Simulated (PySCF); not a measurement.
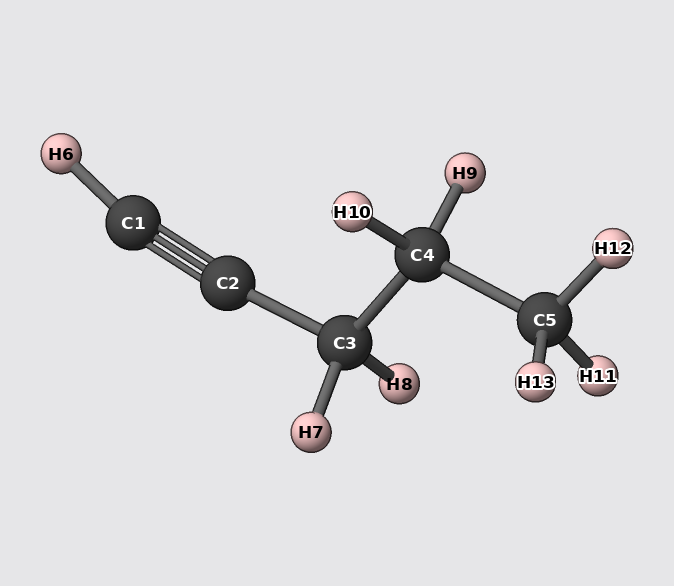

The questions are on isotropic NMR shieldings of the C atoms. Geometry: a frame of a GFN2-xTB molecular-dynamics simulation, not a minimum. Properties computed with GIAO PBE0/pcSseg-1 NMR shielding, non-relativistic, gas phase (PySCF 2.14.0).

Give the isotropic NMR shieldings of the C atoms atom by atom.

```
atom  σ (ppm)
  C1    111.6
  C2     95.0
  C3    170.3
  C4    158.3
  C5    173.4
```

Timing: the PBE0/pcSseg-1 NMR shielding run behind this (13 atoms in its input) took 20 s of wall time on one thread (processor not recorded).
